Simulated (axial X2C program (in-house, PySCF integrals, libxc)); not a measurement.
Relativistic diatomic calculation for AuCa

System: AuCa, single determinant with Ω = 1/2.
Method: PBE0, two-component X2C with atomic mean-field Coulomb and Gaunt terms, Au dyall-cv3z, Ca dyall-cv3z (cores contracted) (axial X2C program (in-house, PySCF integrals, libxc)).

**Input**
```
{"zs": [79, 20], "q": 0, "bas": ["dyall-cv3z", "dyall-cv3z"], "levels": ["PBE0", "HF", "BHandHLYP"], "cc": true, "r0": 2.95, "thr": -1.0, "nmax": 90, "npts": 10, "nst": 2, "ntry": 6}
```

The line is the task of a batch: nuclear charges, charge, bases, the levels to run, a first guess of the distance and further settings. This report covers PBE0 with spin-orbit coupling. The log is that of the reference distance 2.654 Å, started from orbitals converged before.

Hardware: 1 thread of Intel Xeon (Sapphire Rapids), 10 GiB of memory available, shared host.

Launched within a batch (the task file carries these settings):
```bash
python <driver script> task.json out
```

**Log**
```
two-component X2C + atomic mean field  PBE0
basis functions 283  fitting functions 1194  grid points 5803
iter        total energy     max residual
   1     -19697.262634664     6.01e-06
   2     -19697.262634665     4.81e-06
converged
one-electron -27610.93425762  Coulomb 8022.23808920  exact exchange -99.85923054  xc functional -305.92844297  nuclear repulsion 315.03390854  atomic mean-field constant -17.81270127
```

**The points of the curve**

| R (Å) | E (hartree) | dipole (D; origin at the first atom, positive when the second is positive) | highest filled (eV) | lowest empty (eV) |
| --- | --- | --- | --- | --- |
| 2.495 | −19697.259680 | 2.07 | −4.05 | −2.06 |
| 2.574 | −19697.261988 | 2.37 | −4.12 | −2.12 |
| 2.654 | −19697.262635 | 2.68 | −4.19 | −2.19 |
| 2.747 | −19697.261770 | 3.05 | −4.26 | −2.27 |
| 2.840 | −19697.259611 | 3.43 | −4.34 | −2.34 |

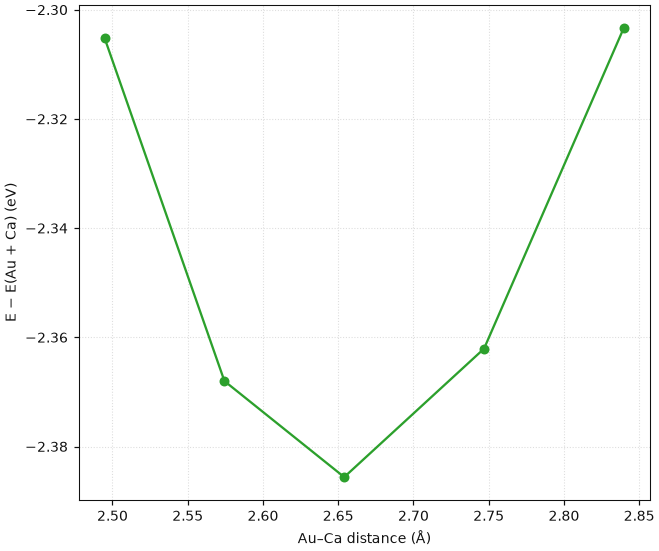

**Figure 1.** Energy at 5 bond lengths, for one set of occupations held fixed; the line joins the points. A polynomial of degree 3 through 5 points gives rₑ = 2.650 Å, ωₑ = 213.8 cm⁻¹ and Bₑ = 0.07223 cm⁻¹. The minimum lies 2.39 eV below Au + Ca, each computed as one determinant at the same level.

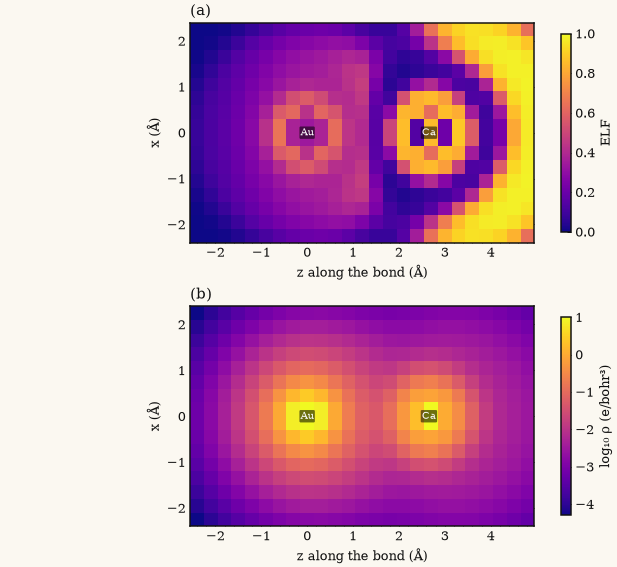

**Figure 2.** (a) electron localisation function; (b) electron density on a logarithmic scale, in a plane that holds the axis, at 2.65 Å, on points 0.3 Å apart (one half computed, the other mirrored); the structure near the nuclei is finer than these points.

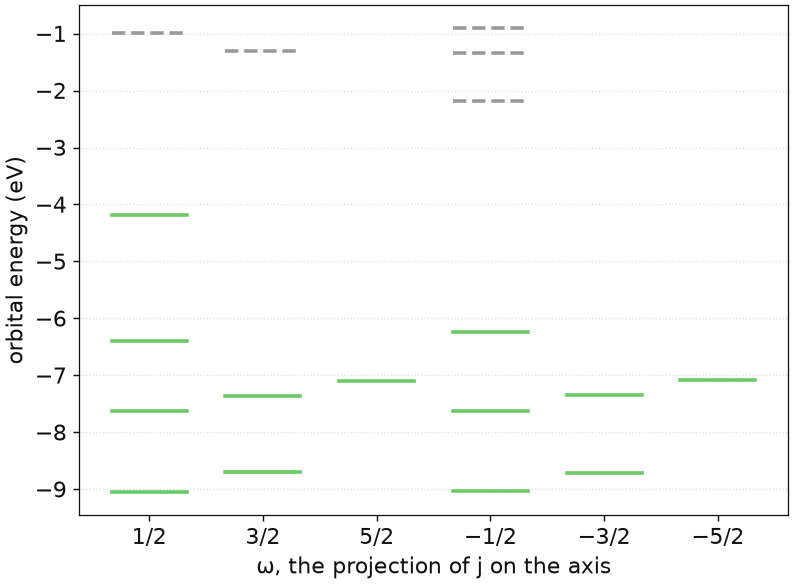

**Figure 3.** Orbital energies near the frontier at 2.65 Å, filled (solid) and empty (dashed). The highest filled spinor (1/2; 43 % Ca s, 35 % Ca p) lies at −4.19 eV, the lowest empty one (−1/2; 48 % Ca s, 22 % Ca p) at −2.19 eV.

**Summary**

| quantity | value |
| --- | --- |
| outcome | converged |
| bond length rₑ | 2.650 Å |
| ωₑ | 213.8 cm⁻¹ |
| energy at the minimum | −19697.26263 hartree |
| depth below the fragments | 2.39 eV |
| wall time | 9.2 s |

**Remarks**

Caveats: 5 of the 10 points asked for were kept.
